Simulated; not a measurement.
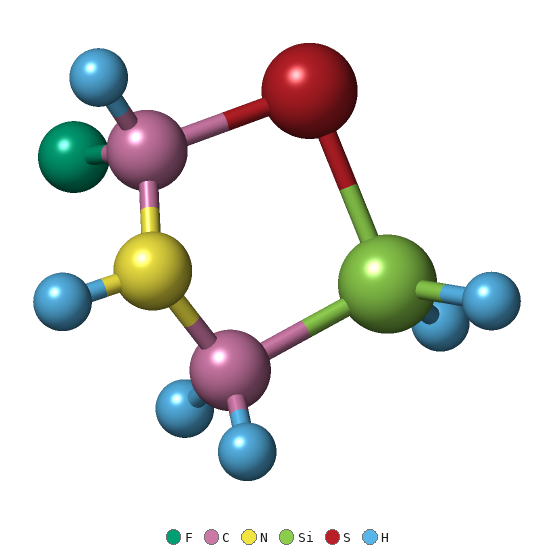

Source: calculation with the program.

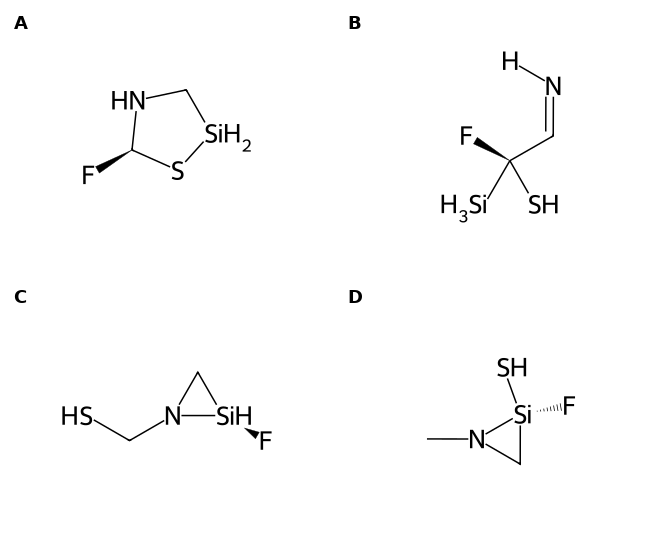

Question: Which structural formula matches the 3D model?

Answer: A, `F[C@H]1NC[SiH2]S1`.

Run times: 4 timed runs behind this needed 25 to 32 s of wall time each, on one NVIDIA H100 GPU, with 2 threads of AMD EPYC 7R13. Shared hosts and GPUs; development build.
